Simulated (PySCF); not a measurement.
**What a change does: excited-state calculation on GeSiNH7**

System: GeSiNH7, SMILES N[SiH2][GeH3].
Method of run 1: TDDFT PBE0/def2-SVP, vertical, gas phase, core orbitals frozen in the response (PySCF 2.14.0).

The geometry comes from this level: PBE0-D3(BJ)/def2-SVP. Text and figures count atoms from 1; the logs count them from 0 in places.

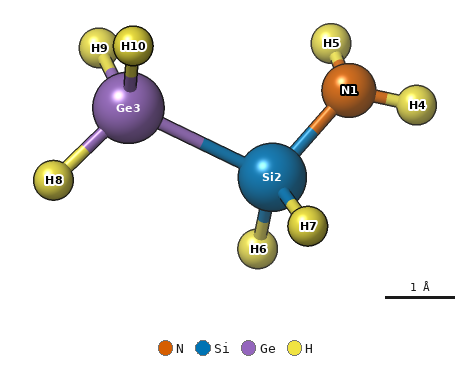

Fig. 1: The structure (ball-and-stick view, seen at an oblique angle; atoms are numbered from 1 in the order of the input). Sticks mark near contacts. Bond lengths as drawn: Ge–H 1.54 Å, Ge–Si 2.38 Å, H–N 1.01 Å, H–Si 1.50 to 1.51 Å and N–Si 1.74 Å.

**The input, run 1**
```
{"job": {"kind": "uv", "xc": "PBE0", "basis": "def2-SVP"}, "charge": 0, "multiplicity": 1}
N      1.642993     0.713003     0.485993
Si     0.630449    -0.662977     0.175658
Ge    -1.630297     0.070578     0.305942
H      2.637633     0.574399     0.630687
H      1.479114     1.568396    -0.033602
H      0.817221    -1.342917    -1.154016
H      0.918865    -1.689079     1.224094
H     -2.607268    -1.055434    -0.086680
H     -1.855815     1.250491    -0.664069
H     -1.984338     0.552862     1.725442
```

The first line tells a small driver script what to run in PySCF; the rest is the geometry in Å.

Command:
```bash
OMP_NUM_THREADS=1 python <driver script> task.json out
```

Hardware: 1 CPU thread, shared host.

**Output (run 1)**
```
coarse grid: 36256 points
cycle   1  E = -2424.5821020176  dE = -6.868e-01  |g| = 4.793e-01  |ddm| = 2.844e+00
cycle   2  E = -2424.5528054759  dE =  2.930e-02  |g| = 5.981e-01  |ddm| = 8.331e-01
cycle   3  E = -2424.6197153127  dE = -6.691e-02  |g| = 5.858e-02  |ddm| = 5.492e-01
cycle   4  E = -2424.6204709906  dE = -7.557e-04  |g| = 1.764e-02  |ddm| = 6.323e-02
cycle   5  E = -2424.6205101843  dE = -3.919e-05  |g| = 2.666e-03  |ddm| = 1.357e-02
cycle   6  E = -2424.6205118285  dE = -1.644e-06  |g| = 3.406e-04  |ddm| = 3.838e-03
final grid: 73560 points
cycle   7  E = -2424.6204950120  dE = -2.680e-08  |g| = 3.402e-04  |ddm| = 1.104e-03
cycle   8  E = -2424.6204950141  dE = -2.081e-09  |g| = 3.931e-04  |ddm| = 6.893e-04
cycle   9  E = -2424.6204950374  dE = -2.335e-08  |g| = 2.861e-05  |ddm| = 3.048e-04
cycle  10  E = -2424.6204950377  dE = -2.919e-10  |g| = 7.231e-06  |ddm| = 4.186e-05
converged SCF energy = -2424.6204950377

Static polarisability (au): isotropic 62.829, principal 55.611 59.284 73.593

Singlet excitations
state   eV       nm        f      main configurations
  1   6.0880    203.7   0.00249   H->L 0.97
  2   7.0189    176.6   0.02024   H->L+1 0.90
  3   7.3554    168.6   0.06728   H-1->L 0.84
  4   7.4528    166.4   0.04808   H->L+2 0.84
  5   7.9596    155.8   0.00412   H->L+3 0.84, H->L+4 0.09
  6   8.0790    153.5   0.03260   H-1->L+1 0.85
  7   8.2906    149.5   0.03552   H->L+4 0.66, H->L+3 0.11, H->L+5 0.10
  8   8.3334    148.8   0.01864   H-2->L 0.85
  9   8.4266    147.1   0.02948   H->L+5 0.78, H->L+4 0.13
 10   8.6208    143.8   0.12774   H-1->L+2 0.47, H-3->L 0.42

Triplet excitations (Tamm-Dancoff, eV): 5.6499 6.4284 6.5162 6.9025
```

For run 2 the input was changed thus:
```diff
-"basis": "def2-SVP"
+"basis": "6-31G*"
```

What does this change do to the results?

The total energy of run 2 is 52.6 kcal/mol lower, which measures the change of settings and not a stability. The HOMO goes from −7.18 to −7.10 eV. The lowest excitation goes from 6.09 to 6.01 eV. The strongest computed line goes from 8.62 to 8.21 eV (the strongest in each run, whichever transition that is). The number of SCF iterations is the same. The basis functions go from 99 to 78.

**Output (run 2)**
```
coarse grid: 36256 points
cycle   1  E = -2424.6661426055  dE = -6.670e-01  |g| = 4.815e-01  |ddm| = 2.665e+00
cycle   2  E = -2424.6359178640  dE =  3.022e-02  |g| = 6.047e-01  |ddm| = 7.813e-01
cycle   3  E = -2424.7035305585  dE = -6.761e-02  |g| = 5.801e-02  |ddm| = 5.209e-01
cycle   4  E = -2424.7042489959  dE = -7.184e-04  |g| = 1.715e-02  |ddm| = 5.950e-02
cycle   5  E = -2424.7042824961  dE = -3.350e-05  |g| = 2.812e-03  |ddm| = 1.157e-02
cycle   6  E = -2424.7042841554  dE = -1.659e-06  |g| = 3.519e-04  |ddm| = 3.679e-03
final grid: 73560 points
cycle   7  E = -2424.7042789730  dE = -2.356e-08  |g| = 3.725e-04  |ddm| = 1.166e-03
cycle   8  E = -2424.7042789710  dE =  1.915e-09  |g| = 4.493e-04  |ddm| = 7.563e-04
cycle   9  E = -2424.7042790024  dE = -3.140e-08  |g| = 3.501e-05  |ddm| = 3.407e-04
cycle  10  E = -2424.7042790029  dE = -4.165e-10  |g| = 1.103e-05  |ddm| = 5.159e-05
converged SCF energy = -2424.7042790029

Static polarisability (au): isotropic 58.101, principal 49.564 53.901 70.838

Singlet excitations
state   eV       nm        f      main configurations
  1   6.0115    206.2   0.00648   H->L 0.98
  2   7.0139    176.8   0.05638   H->L+1 0.93
  3   7.2774    170.4   0.06620   H-1->L 0.83, H->L+2 0.09
  4   7.4847    165.7   0.01757   H->L+2 0.87, H-1->L 0.09
  5   8.2132    151.0   0.18558   H-1->L+1 0.54, H-2->L 0.15, H->L+3 0.14
  6   8.3198    149.0   0.16303   H-2->L 0.46, H-1->L+1 0.25, H->L+3 0.18
  7   8.3667    148.2   0.00530   H->L+3 0.55, H-2->L 0.25, H-1->L+2 0.14
  8   8.4204    147.2   0.11609   H-1->L+2 0.58, H-3->L 0.13, H-2->L 0.08
  9   8.6504    143.3   0.01945   H->L+4 0.63, H->L+5 0.22
 10   8.7604    141.5   0.00382   H->L+5 0.64, H->L+4 0.21

Triplet excitations (Tamm-Dancoff, eV): 5.5974 6.4913 6.5359 6.9096
```

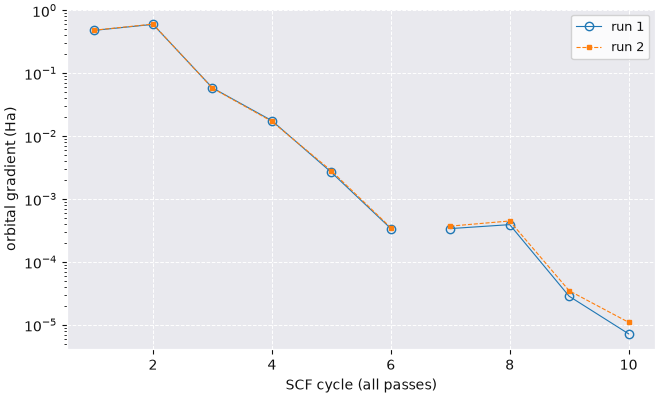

Fig. 2: Convergence of the two runs: orbital gradient against the SCF cycle. A break in a curve parts two SCF passes (coarse and final grid). Run 1 takes 10 cycles in all, and run 2 takes 10.

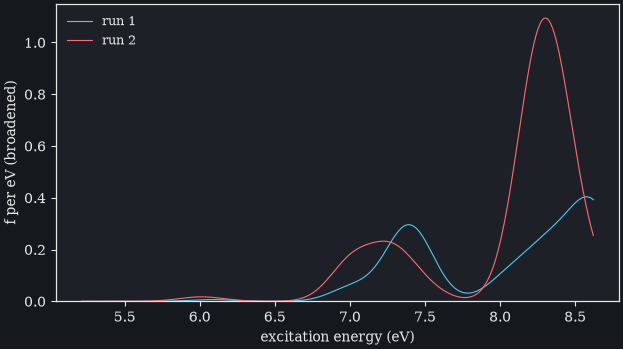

Fig. 3: Absorption of the two runs from their computed states, each broadened by a Gaussian of 0.35 eV full width; the range ends where the shorter list of states ends.

**The two runs side by side**

| quantity | run 1 | run 2 |
| --- | --- | --- |
| outcome | converged | converged |
| total energy (hartree) | −2424.620495 | −2424.704279 |
| HOMO (eV) | −7.18 | −7.10 |
| LUMO (eV) | 0.36 | 0.38 |
| dipole moment (D) | 1.60 | 1.61 |
| lowest excitation (eV) | 6.09 | 6.01 |
| SCF iterations | 10 | 10 |
| strongest computed line (eV) | 8.62 | 8.21 |
| basis functions | 99 | 78 |
| wall time (shared host) | 8.4 s | 6.6 s |

For both runs: Spin–orbit coupling is left out, which matters for the heavy atoms.

Hardware for the timed runs behind this: one thread of Arm Neoverse V1. The machines were shared with other jobs.
